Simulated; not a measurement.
# Molecular dynamics, with input and output: Li₂Se (part 1 of 4)

Li₂Se (Fm-3m, 24 atoms in the cell), computed with DFT, PBEsol, plane waves, PAW, no spin polarisation.

The structure was built on a prototype by a generator. The geometry comes from this level: r2SCAN. It belongs to a series of runs on one base structure; here: NVT, Langevin thermostat at 200 K.

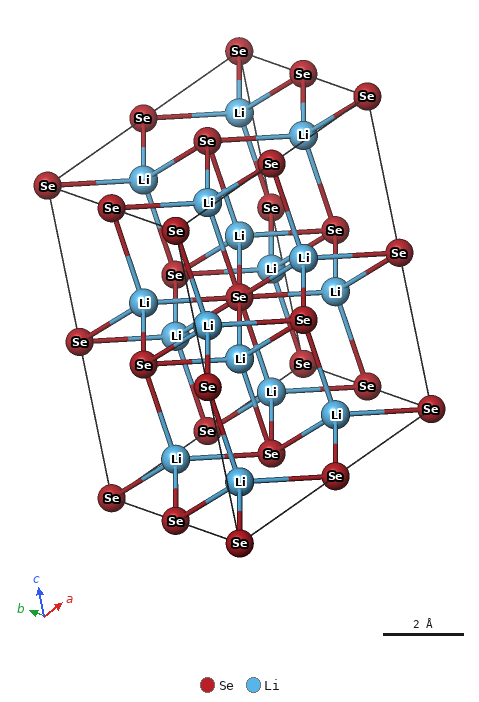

*The input geometry (ball-and-stick view of the cell of the calculation, seen slightly off an axis). An atom can appear more than once, as a periodic image.*

Near neighbours in the periodic cell (some may lie outside the picture): Se has 8 Li at 2.59 Å; Li has 4 Se at 2.59 Å.

## The input
```yaml
crystal:
  lattice:
    - [0.0, 5.9870421227, 5.9870421227]
    - [5.9870421227, 0.0, 5.9870421227]
    - [5.9870421227, 5.9870421227, 0.0]
  atoms:
    - { symbol: Se, position: [0.0, 0.0, 0.0] }
    - { symbol: Li, position: [0.125, 0.125, 0.125] }
    - { symbol: Li, position: [0.375, 0.375, 0.375] }
    - { symbol: Se, position: [0.0, 0.0, 0.5] }
    - { symbol: Li, position: [0.125, 0.125, 0.625] }
    - { symbol: Li, position: [0.375, 0.375, 0.875] }
    - { symbol: Se, position: [0.0, 0.5, 0.0] }
    - { symbol: Li, position: [0.125, 0.625, 0.125] }
    - { symbol: Li, position: [0.375, 0.875, 0.375] }
    - { symbol: Se, position: [0.0, 0.5, 0.5] }
    - { symbol: Li, position: [0.125, 0.625, 0.625] }
    - { symbol: Li, position: [0.375, 0.875, 0.875] }
    - { symbol: Se, position: [0.5, 0.0, 0.0] }
    - { symbol: Li, position: [0.625, 0.125, 0.125] }
    - { symbol: Li, position: [0.875, 0.375, 0.375] }
    - { symbol: Se, position: [0.5, 0.0, 0.5] }
    - { symbol: Li, position: [0.625, 0.125, 0.625] }
    - { symbol: Li, position: [0.875, 0.375, 0.875] }
    - { symbol: Se, position: [0.5, 0.5, 0.0] }
    - { symbol: Li, position: [0.625, 0.625, 0.125] }
    - { symbol: Li, position: [0.875, 0.875, 0.375] }
    - { symbol: Se, position: [0.5, 0.5, 0.5] }
    - { symbol: Li, position: [0.625, 0.625, 0.625] }
    - { symbol: Li, position: [0.875, 0.875, 0.875] }
kpoints:
  mp_grid: { grid: [2, 2, 2] }
hamiltonian:
  xc: pbesol
scf:
  occupations: { method: fermi_dirac, width: 0.02 }
md:
  ensemble: nvt_langevin
  temperature: 200
  timestep: 1.0
  n_steps: 30
  initial_velocities: maxwell_boltzmann
  seed: 1210
```

Run on 4 threads of Arm Neoverse V1, 112 GiB of memory available, shared host.

Launch command:
```bash
dft run input.yaml --threads 4 --pin off --max-ram 3686MiB --backend cpu --events-out ev --progress --plain --runs-dir out
```

## Log
```
Warning: md: disabling space-group detection — thermal motion breaks the input geometry's symmetry, so no spatial operation reduces the k-mesh or symmetrises the density; time reversal is kept, so that k and −k are solved as one point where they differ and the mesh holds both, and exact exchange and, on two spinor components, a DFT+U term hold to it where the run has them: on two components no moment then forms, and a state that bears one, which a typed moment (crystal.atoms[].spin; refused beside efield: under a hybrid functional) reaches, can lie lower, under hf by electronvolts; crystal.symmetry.detect: false (a key that needs symmetry detection or time reversal refuses this as the deck is read) with time_reversal: false beside it drops time reversal too
Engine: dft, aarch64-unknown-linux-gnu
Pseudopotentials: kind: paw
Pseudopotential: Se, paw, valence charge 16, recommended cutoff 420 eV (normal), Se.paw
Pseudopotential: Li, paw, valence charge 3, recommended cutoff 420 eV (normal), Li.paw
Functional definition: PBEsol
  exchange = pbesol_x
  correlation = pbesol_c
Crystal: 24 atoms, lattice volume = 429.207 Å³
Basis set: ecut = 420 eV, 8393 PW (Γ), exchange–correlation on 120×120×120 points (8 copies of the dense FFT grid, shifted against one another)
Bands: 112, of which v1, the nominal top of the filled ones, is band 88 counted from 1 (87 counted from 0)
Symmetry: 1 space group operations
k-points: 8
Non-local potential: Se, projectors of the file, l = 0: 2, l = 1: 2, l = 2: 3, l = 3: 1
Non-local potential: Li, projectors of the file, l = 0: 3, l = 1: 2, l = 2: 1
PAW form: soft (Blöchl's): semilocal exchange-correlation on the pseudo side does not see the compensation charge
PAW frozen core: Se, regenerated for the run's functional, and the local potential with it (the file was generated under x = pbe(κ = 0.804, μ = 0.2195149727645171), c = pbe(β = 0.06672455060314922))
PAW one-centre angular grid: Se, 590 points (default); XC on 64 Gauss nodes
PAW one-centre angular grid: Li, 110 points (default); XC on 64 Gauss nodes
Initial density: superposition of atomic densities (neutral atoms: chi_scale 0, normalization atom), corrected by the library's trained network
Initial wavefunctions: pseudopotential atomic-orbital guess
Functional: x = pbesol(κ = 0.804, μ = 0.12345679012345678), c = pbesol(β = 0.046)
SCF iter   1: F=—  HF=-46671.696005 eV  |F-HF|=—  |Δ(HF+E_count)|=         —  Δρ=1.78e-3  dr2=8.84e-3  ethr=1.77e-3  ⟨swp⟩=8.2  Hψ=3851  notcnv=0  defer=7
preconditioner: auto → Resta (q_TF=auto, 2.352 Å⁻¹)  ε∞=3.1  [insulator: Δε(μ)=2.820 eV  Ē_g=9.845 eV  σ=0.020 eV  W_gap=1.00  n_scr=112 (ndim 8)  ℏωp=14.3 eV  f_vac=0.048  D(μ)=0.00/eV (n_scr^D=0)  ε∞_Penn≈3.1]
SCF iter   2: F=—  HF=-46671.682475 eV  |F-HF|=—  |Δ(HF+E_count)|=   1.35e-2  Δρ=9.42e-4  dr2=3.12e-3  ethr=5.02e-6  ⟨swp⟩=3.0  Hψ=1796  notcnv=0  defer=117
SCF iter   3: F=—  HF=-46671.681099 eV  |F-HF|=—  |Δ(HF+E_count)|=   1.38e-3  Δρ=2.23e-4  dr2=2.23e-4  ethr=1.77e-6  ⟨swp⟩=2.0  Hψ=1208  notcnv=0  defer=117
SCF iter   4: F=—  HF=-46671.681252 eV  |F-HF|=—  |Δ(HF+E_count)|=   1.52e-4  Δρ=8.21e-5  dr2=6.77e-5  ethr=1.27e-7  ⟨swp⟩=2.0  Hψ=1468  notcnv=0  defer=117
SCF iter   5: F=—  HF=-46671.681177 eV  |F-HF|=—  |Δ(HF+E_count)|=   7.47e-5  Δρ=3.01e-5  dr2=8.04e-6  ethr=3.85e-8  ⟨swp⟩=2.0  Hψ=1468  notcnv=0  defer=117
SCF iter   6: F=—  HF=-46671.681260 eV  |F-HF|=—  |Δ(HF+E_count)|=   8.30e-5  Δρ=8.81e-6  dr2=5.04e-7  ethr=4.57e-9  ⟨swp⟩=2.0  Hψ=1468  notcnv=0  defer=117
SCF iter   7: F=—  HF=-46671.681260 eV  |F-HF|=—  |Δ(HF+E_count)|=   5.67e-7  Δρ=3.18e-6  dr2=6.69e-8  ethr=2.86e-10  ⟨swp⟩=2.0  Hψ=1435  notcnv=0  defer=117
SCF iter   8: F=-46671.681260 eV  HF=-46671.681260 eV  |F-HF|=4.16e-9  |Δ(HF+E_count)|=   5.67e-8  Δρ=9.57e-7  dr2=2.54e-9  ethr=1.36e-11  ⟨swp⟩=4.0  Hψ=3011  notcnv=0
SCF 1 converged in 8 iterations: F = -46671.681260 eV  dr2 = 2.54e-9
  greatest PAW one-centre occupation: 1.000 electrons in one spin orbital (limit 2), on the Se atom at site 21 (counted from 0), in its partial waves of l = 2
md step     0: t =     0.00 fs  T =   191.7 K  F+E_penalty+E_count = -46671.68126036 eV  E_kin = 0.594596 eV  (8 SCF iters)
Initial density: handed on by an earlier stage of this run
Initial wavefunctions: those handed on with the density
iter 1 solved again at ethr=5.88e-7 eV; its pass at ethr=3.10e-3 eV (dr2=1.04e-3 eV) is discarded
SCF iter   1: F=—  HF=-46671.679978 eV  |F-HF|=—  |Δ(HF+E_count)|=         —  Δρ=5.13e-4  dr2=1.12e-3  ethr=5.88e-7  ⟨swp⟩=13.1  Hψ=5542  notcnv=0  defer=3
preconditioner: auto → Resta (q_TF=auto, 2.352 Å⁻¹)  ε∞=3.1  [insulator: Δε(μ)=2.812 eV  Ē_g=9.843 eV  σ=0.020 eV  W_gap=1.00  n_scr=112 (ndim 8)  ℏωp=14.3 eV  f_vac=0.040  D(μ)=0.00/eV (n_scr^D=0)  ε∞_Penn≈3.1]
SCF iter   2: F=—  HF=-46671.679826 eV  |F-HF|=—  |Δ(HF+E_count)|=   1.51e-4  Δρ=2.66e-4  dr2=2.29e-4  ethr=5.88e-7  ⟨swp⟩=2.0  Hψ=1035  notcnv=0  defer=4
SCF iter   3: F=—  HF=-46671.679804 eV  |F-HF|=—  |Δ(HF+E_count)|=   2.30e-5  Δρ=4.27e-5  dr2=9.15e-6  ethr=1.30e-7  ⟨swp⟩=2.0  Hψ=1046  notcnv=0  defer=4
SCF iter   4: F=—  HF=-46671.679852 eV  |F-HF|=—  |Δ(HF+E_count)|=   4.86e-5  Δρ=9.57e-6  dr2=4.61e-7  ethr=5.20e-9  ⟨swp⟩=2.0  Hψ=1584  notcnv=0  defer=4
SCF iter   5: F=—  HF=-46671.679852 eV  |F-HF|=—  |Δ(HF+E_count)|=   7.80e-8  Δρ=4.62e-6  dr2=8.26e-8  ethr=2.62e-10  ⟨swp⟩=2.0  Hψ=1584  notcnv=0  defer=4
SCF iter   6: F=-46671.679852 eV  HF=-46671.679852 eV  |F-HF|=4.99e-9  |Δ(HF+E_count)|=   3.95e-8  Δρ=1.23e-6  dr2=5.21e-9  ethr=1.36e-11  ⟨swp⟩=4.0  Hψ=2941  notcnv=0
SCF 2 converged in 6 iterations: F = -46671.679852 eV  dr2 = 5.21e-9
  greatest PAW one-centre occupation: 1.000 electrons in one spin orbital (limit 2), on the Se atom at site 0 (counted from 0), in its partial waves of l = 2
md step     1: t =     1.00 fs  T =   184.5 K  F+E_penalty+E_count = -46671.67985209 eV  E_kin = 0.572270 eV  (6 SCF iters)
[... from here on the SCF iterations and repeated set-up lines of each step are left out, up to the last step ...]
SCF 3 converged in 6 iterations: F = -46671.675766 eV  dr2 = 4.94e-9
md step     2: t =     2.00 fs  T =   187.7 K  F+E_penalty+E_count = -46671.67576617 eV  E_kin = 0.582325 eV  (6 SCF iters)
SCF 4 converged in 6 iterations: F = -46671.669105 eV  dr2 = 4.45e-9
md step     3: t =     3.00 fs  T =   181.3 K  F+E_penalty+E_count = -46671.66910493 eV  E_kin = 0.562576 eV  (6 SCF iters)
SCF 5 converged in 6 iterations: F = -46671.660062 eV  dr2 = 4.54e-9
md step     4: t =     4.00 fs  T =   177.5 K  F+E_penalty+E_count = -46671.66006194 eV  E_kin = 0.550715 eV  (6 SCF iters)
SCF 6 converged in 4 iterations: F = -46671.648936 eV  dr2 = 3.73e-9
md step     5: t =     5.00 fs  T =   166.2 K  F+E_penalty+E_count = -46671.64893627 eV  E_kin = 0.515575 eV  (4 SCF iters)
SCF 7 converged in 4 iterations: F = -46671.635947 eV  dr2 = 7.46e-9
md step     6: t =     6.00 fs  T =   160.0 K  F+E_penalty+E_count = -46671.63594712 eV  E_kin = 0.496369 eV  (4 SCF iters)
SCF 8 converged in 4 iterations: F = -46671.621065 eV  dr2 = 5.24e-9
md step     7: t =     7.00 fs  T =   156.5 K  F+E_penalty+E_count = -46671.62106482 eV  E_kin = 0.485509 eV  (4 SCF iters)
SCF 9 converged in 4 iterations: F = -46671.604623 eV  dr2 = 4.17e-9
md step     8: t =     8.00 fs  T =   142.9 K  F+E_penalty+E_count = -46671.60462265 eV  E_kin = 0.443248 eV  (4 SCF iters)
SCF 10 converged in 4 iterations: F = -46671.586900 eV  dr2 = 5.22e-9
md step     9: t =     9.00 fs  T =   144.0 K  F+E_penalty+E_count = -46671.58689986 eV  E_kin = 0.446738 eV  (4 SCF iters)
SCF 11 converged in 6 iterations: F = -46671.567867 eV  dr2 = 3.79e-9
md step    10: t =    10.00 fs  T =   141.5 K  F+E_penalty+E_count = -46671.56786672 eV  E_kin = 0.439044 eV  (6 SCF iters)
SCF 12 converged in 4 iterations: F = -46671.548004 eV  dr2 = 8.30e-9
md step    11: t =    11.00 fs  T =   139.1 K  F+E_penalty+E_count = -46671.54800420 eV  E_kin = 0.431643 eV  (4 SCF iters)
SCF 13 converged in 4 iterations: F = -46671.527328 eV  dr2 = 5.91e-9
md step    12: t =    12.00 fs  T =   137.5 K  F+E_penalty+E_count = -46671.52732753 eV  E_kin = 0.426531 eV  (4 SCF iters)
SCF 14 converged in 4 iterations: F = -46671.505767 eV  dr2 = 3.19e-9
md step    13: t =    13.00 fs  T =   132.7 K  F+E_penalty+E_count = -46671.50576685 eV  E_kin = 0.411796 eV  (4 SCF iters)
SCF 15 converged in 4 iterations: F = -46671.484389 eV  dr2 = 5.74e-9
md step    14: t =    14.00 fs  T =   127.6 K  F+E_penalty+E_count = -46671.48438935 eV  E_kin = 0.395718 eV  (4 SCF iters)
SCF 16 converged in 4 iterations: F = -46671.463579 eV  dr2 = 6.19e-9
md step    15: t =    15.00 fs  T =   123.7 K  F+E_penalty+E_count = -46671.46357883 eV  E_kin = 0.383637 eV  (4 SCF iters)
SCF 17 converged in 4 iterations: F = -46671.443422 eV  dr2 = 5.69e-9
md step    16: t =    16.00 fs  T =   118.6 K  F+E_penalty+E_count = -46671.44342228 eV  E_kin = 0.367874 eV  (4 SCF iters)
SCF 18 converged in 4 iterations: F = -46671.424281 eV  dr2 = 6.58e-9
md step    17: t =    17.00 fs  T =   112.6 K  F+E_penalty+E_count = -46671.42428134 eV  E_kin = 0.349404 eV  (4 SCF iters)
SCF 19 converged in 4 iterations: F = -46671.406047 eV  dr2 = 5.89e-9
md step    18: t =    18.00 fs  T =   105.8 K  F+E_penalty+E_count = -46671.40604677 eV  E_kin = 0.328191 eV  (4 SCF iters)
SCF 20 converged in 4 iterations: F = -46671.389387 eV  dr2 = 3.77e-9
md step    19: t =    19.00 fs  T =    98.9 K  F+E_penalty+E_count = -46671.38938740 eV  E_kin = 0.306923 eV  (4 SCF iters)
SCF 21 converged in 6 iterations: F = -46671.374343 eV  dr2 = 1.36e-9
md step    20: t =    20.00 fs  T =    93.3 K  F+E_penalty+E_count = -46671.37434328 eV  E_kin = 0.289298 eV  (6 SCF iters)
SCF 22 converged in 4 iterations: F = -46671.360650 eV  dr2 = 6.39e-9
md step    21: t =    21.00 fs  T =    87.7 K  F+E_penalty+E_count = -46671.36064955 eV  E_kin = 0.272135 eV  (4 SCF iters)
SCF 23 converged in 4 iterations: F = -46671.349231 eV  dr2 = 4.80e-9
md step    22: t =    22.00 fs  T =    84.0 K  F+E_penalty+E_count = -46671.34923073 eV  E_kin = 0.260732 eV  (4 SCF iters)
SCF 24 converged in 4 iterations: F = -46671.340031 eV  dr2 = 4.93e-9
md step    23: t =    23.00 fs  T =    72.9 K  F+E_penalty+E_count = -46671.34003075 eV  E_kin = 0.226062 eV  (4 SCF iters)
SCF 25 converged in 4 iterations: F = -46671.332794 eV  dr2 = 6.88e-9
md step    24: t =    24.00 fs  T =    71.0 K  F+E_penalty+E_count = -46671.33279420 eV  E_kin = 0.220313 eV  (4 SCF iters)
SCF 26 converged in 4 iterations: F = -46671.327410 eV  dr2 = 5.44e-9
md step    25: t =    25.00 fs  T =    69.2 K  F+E_penalty+E_count = -46671.32740955 eV  E_kin = 0.214757 eV  (4 SCF iters)
SCF 27 converged in 4 iterations: F = -46671.323478 eV  dr2 = 3.40e-9
md step    26: t =    26.00 fs  T =    72.0 K  F+E_penalty+E_count = -46671.32347796 eV  E_kin = 0.223439 eV  (4 SCF iters)
SCF 28 converged in 4 iterations: F = -46671.320671 eV  dr2 = 7.64e-9
md step    27: t =    27.00 fs  T =    66.1 K  F+E_penalty+E_count = -46671.32067066 eV  E_kin = 0.205158 eV  (4 SCF iters)
SCF 29 converged in 4 iterations: F = -46671.319948 eV  dr2 = 6.44e-9
md step    28: t =    28.00 fs  T =    65.0 K  F+E_penalty+E_count = -46671.31994775 eV  E_kin = 0.201643 eV  (4 SCF iters)
SCF 30 converged in 4 iterations: F = -46671.321546 eV  dr2 = 4.86e-9
md step    29: t =    29.00 fs  T =    72.9 K  F+E_penalty+E_count = -46671.32154550 eV  E_kin = 0.226055 eV  (4 SCF iters)
iter 1 solved again at ethr=1.13e-7 eV; its pass at ethr=3.10e-3 eV (dr2=1.99e-4 eV) is discarded
SCF iter   1: F=—  HF=-46671.323850 eV  |F-HF|=—  |Δ(HF+E_count)|=         —  Δρ=2.91e-4  dr2=2.19e-4  ethr=1.13e-7  ⟨swp⟩=4.4  Hψ=3826  notcnv=0  defer=12
preconditioner: auto → Resta (q_TF=auto, 2.352 Å⁻¹)  ε∞=3.1  [insulator: Δε(μ)=2.673 eV  Ē_g=9.817 eV  σ=0.020 eV  W_gap=1.00  n_scr=112 (ndim 8)  ℏωp=14.3 eV  f_vac=0.041  D(μ)=0.00/eV (n_scr^D=0)  ε∞_Penn≈3.1]
SCF iter   2: F=—  HF=-46671.323830 eV  |F-HF|=—  |Δ(HF+E_count)|=   2.01e-5  Δρ=1.52e-4  dr2=5.35e-5  ethr=1.13e-7  ⟨swp⟩=2.1  Hψ=1044  notcnv=0
SCF iter   3: F=—  HF=-46671.323842 eV  |F-HF|=—  |Δ(HF+E_count)|=   1.21e-5  Δρ=1.69e-5  dr2=1.71e-6  ethr=3.04e-8  ⟨swp⟩=2.0  Hψ=1079  notcnv=0
SCF iter   4: F=—  HF=-46671.323976 eV  |F-HF|=—  |Δ(HF+E_count)|=   1.34e-4  Δρ=5.53e-6  dr2=1.50e-7  ethr=9.73e-10  ⟨swp⟩=2.0  Hψ=1520  notcnv=0
SCF iter   5: F=—  HF=-46671.323976 eV  |F-HF|=—  |Δ(HF+E_count)|=   3.99e-8  Δρ=2.85e-6  dr2=2.41e-8  ethr=1.36e-11  ⟨swp⟩=4.0  Hψ=3039  notcnv=0
SCF iter   6: F=-46671.323976 eV  HF=-46671.323976 eV  |F-HF|=9.60e-10  |Δ(HF+E_count)|=   1.72e-8  Δρ=5.60e-7  dr2=1.16e-9  ethr=1.36e-11  ⟨swp⟩=3.0  Hψ=2336  notcnv=0
SCF 31 converged in 6 iterations: F = -46671.323976 eV  dr2 = 1.16e-9
md step    30: t =    30.00 fs  T =    71.5 K  F+E_penalty+E_count = -46671.32397618 eV  E_kin = 0.221951 eV  (6 SCF iters)
```

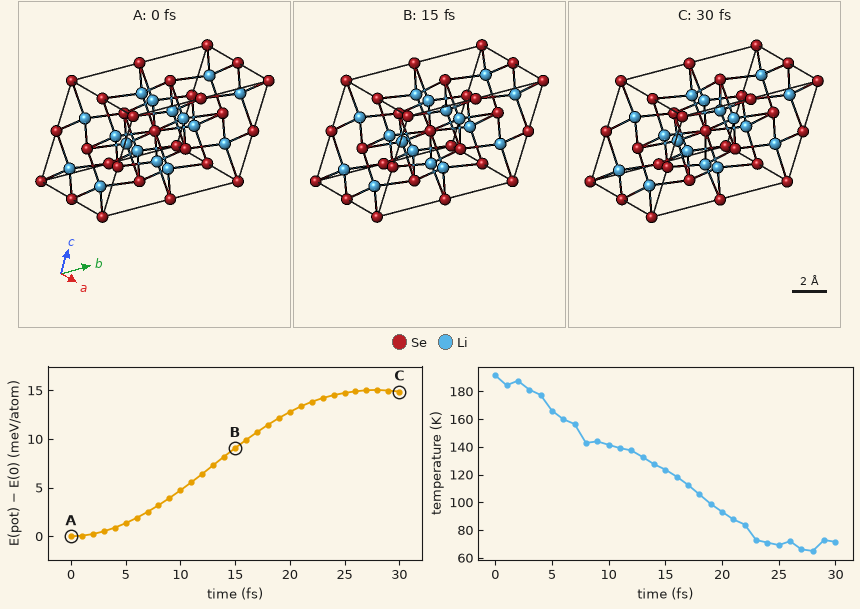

*Frames of the molecular dynamics (ball-and-stick, reduced simulation cell, seen slightly off an axis) above the curves, on which the letters mark them.*

The trajectory kept here has 31 frames over 30 fs. The temperature starts at 192 K, ranges from 65 to 192 K and averages 87 K over the second half. The potential energy ends 14.9 meV/atom above its first value. With the common drift removed, the root-mean-square displacement is 0.12 Å, and Li12 has moved furthest (0.23 Å).

```
SCF converged after 6 iterations
Free energy (F): -46671.323976 eV
Harris-Foulkes:  -46671.323976 eV  (|F-HF|=9.60e-10)
Internal energy: -46671.323976 eV  (E = F + TS)
E sigma→0 (E₀):  -46671.323976 eV
Fermi energy:    4.808876 eV
--- Per-component energies (eV) ---
  E_band       = -4707.639834
  E_kinetic    = 1314.911110
  E_local      = -24136.854021  (includes V_loc(G=0)·N_el)
  E_nonlocal   = -5277.936071
  E_hartree    = 11424.218758
  E_xc         = -1006.741890
  E_vxc        = -1018.877281  (∫ρ·V_xc dr)
  E_paw        = -15252.910193  (= ΣΔE_a)
  E_vpaw       = 1562.683567  (= ΣTr[D̂ρ^β])
  E_aug_tail   = -0.004357  (compensation charges beyond the density's cutoff)
  E_ewald      = -13744.074914
  E_core_change = 8.067603  (= ΣΔE_core)
  E_smearing   = -0.000000  (= −TS)
  E_closure    = 0.000000  (closes the sum)
  Σ components = -46671.323976   (vs F -46671.323976, Δ=0.00e0)
--- Forces (eV/Å), atoms counted from 1 ---
  atom   1  Se     0.23095301    -0.13329062    -0.13325226
  atom   2  Li     0.18028798    -0.09924572    -0.02248886
  atom   3  Li    -0.29506478     0.07311474     0.07420462
  atom   4  Se     0.09703191     0.10061149     0.11390968
  atom   5  Li    -0.16189317     0.00426072     0.08944884
  atom   6  Li     0.23784506    -0.07902503    -0.06582713
  atom   7  Se    -0.20376642    -0.45167159    -0.02985520
  atom   8  Li    -0.05124589    -0.04823820    -0.12907999
  atom   9  Li     0.00170907     0.08765424    -0.28231762
  atom  10  Se     0.14165632     0.02348769    -0.04369486
  atom  11  Li    -0.12652601     0.35833774    -0.15669519
  atom  12  Li    -0.28712352     0.45767794    -0.02330961
  atom  13  Se    -0.15839003    -0.04450661    -0.00775064
  atom  14  Li     0.07242775     0.02238946     0.21667791
  atom  15  Li     0.43480238     0.01529007    -0.03806588
  atom  16  Se    -0.17221799    -0.12356466    -0.11283524
  atom  17  Li     0.08362916     0.18277289     0.36670668
  atom  18  Li     0.22532331    -0.04471838     0.25917223
  atom  19  Se    -0.20735571    -0.03238834     0.11961666
  atom  20  Li    -0.08961726     0.16992548     0.17324517
  atom  21  Li    -0.05561788    -0.25361507    -0.14860180
  atom  22  Se    -0.06857858    -0.01473073     0.02549859
  atom  23  Li     0.07619525    -0.18866680    -0.10051643
  atom  24  Li     0.09554602     0.01813183    -0.14419120
  max |Σ_I F_I| component: 9.95e-6 eV/Å
--- MD trajectory: 30 steps, t = 0.0 → 30.0 fs ---
  final state: T = 71.5 K   F+E_penalty+E_count = -46671.32397618 eV   E_kin = 0.221951 eV
```

## File md.tsv
```
# step	time_fs	lagrangian_ev	e_kin_ev	conserved_ev	temperature_k	n_scf	instantaneous_pressure_gpa	pulay_correction_pressure_gpa	volume_ang3	basis_selection	selection_volumetric_strain	selection_max_deviatoric_strain	pulay_correction_read	pulay_correction_kernel_widenings	a_ang	b_ang	c_ang	alpha_deg	beta_deg	gamma_deg	quantum_kinetic_energy_ev	gyration_radius_ang	target_temperature_k	e_deformation_potential
0	0.000000	-4.6671681260e4	5.9459599509e-1	nan	191.6667	8	nan	nan	nan	nan	nan	nan	nan	nan	nan	nan	nan	nan	nan	nan	nan	nan	nan	0.0000000000e0
1	1.000000	-4.6671679852e4	5.7226959984e-1	nan	184.4698	6	nan	nan	nan	nan	nan	nan	nan	nan	nan	nan	nan	nan	nan	nan	nan	nan	nan	0.0000000000e0
2	2.000000	-4.6671675766e4	5.8232469345e-1	nan	187.7110	6	nan	nan	nan	nan	nan	nan	nan	nan	nan	nan	nan	nan	nan	nan	nan	nan	nan	0.0000000000e0
3	3.000000	-4.6671669105e4	5.6257641326e-1	nan	181.3452	6	nan	nan	nan	nan	nan	nan	nan	nan	nan	nan	nan	nan	nan	nan	nan	nan	nan	0.0000000000e0
4	4.000000	-4.6671660062e4	5.5071479091e-1	nan	177.5217	6	nan	nan	nan	nan	nan	nan	nan	nan	nan	nan	nan	nan	nan	nan	nan	nan	nan	0.0000000000e0
5	5.000000	-4.6671648936e4	5.1557481913e-1	nan	166.1944	4	nan	nan	nan	nan	nan	nan	nan	nan	nan	nan	nan	nan	nan	nan	nan	nan	nan	0.0000000000e0
6	6.000000	-4.6671635947e4	4.9636904291e-1	nan	160.0034	4	nan	nan	nan	nan	nan	nan	nan	nan	nan	nan	nan	nan	nan	nan	nan	nan	nan	0.0000000000e0
7	7.000000	-4.6671621065e4	4.8550902616e-1	nan	156.5027	4	nan	nan	nan	nan	nan	nan	nan	nan	nan	nan	nan	nan	nan	nan	nan	nan	nan	0.0000000000e0
8	8.000000	-4.6671604623e4	4.4324752722e-1	nan	142.8798	4	nan	nan	nan	nan	nan	nan	nan	nan	nan	nan	nan	nan	nan	nan	nan	nan	nan	0.0000000000e0
```

Time and hardware: the PBEsol dynamics run behind this (24 atoms in its input) took 2.2 min on 4 threads of Arm Neoverse V1. The machine was shared, so the time is rough. The program was a development build.
